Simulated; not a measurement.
For Cf in [Rn] 5f10 7s2, the spin moment of the 5f shell is fixed at a series of values. Computed with the in-house radial solver: scalar-relativistic Kohn-Sham, PBE, spin-polarised, spherical densities, finite nucleus. Wanted, and plotted below: the energy and the exchange splitting.

The energy falls with the moment, to −2.22 eV at M = 4 μB, the largest moment run, in line with Hund's first rule (at fractional spins the functional's fractional-spin error adds to the fall). A fit E = −I M²/4 gives an exchange integral I of about 0.56 eV, and the exchange splitting grows nearly in proportion to M, to 2.22 eV (0.56 eV per μB).

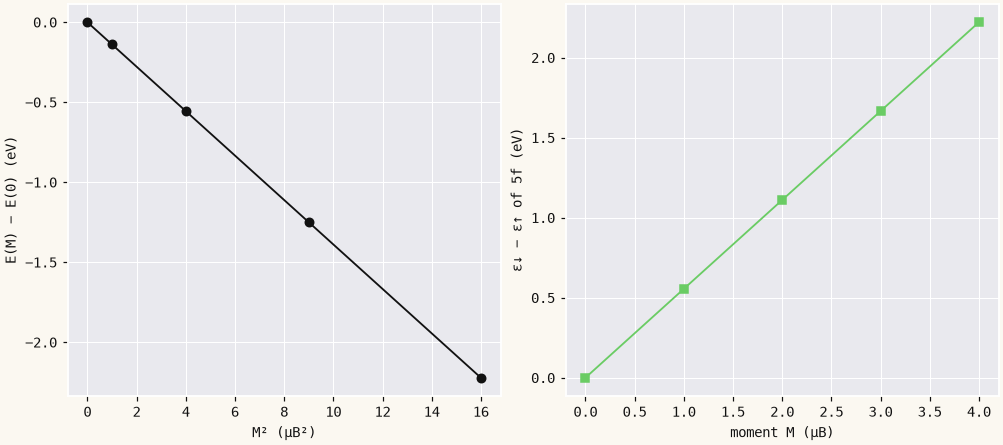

Timing: 5 timed runs behind this needed 0.48 s of wall time each, on one thread (processor not recorded).
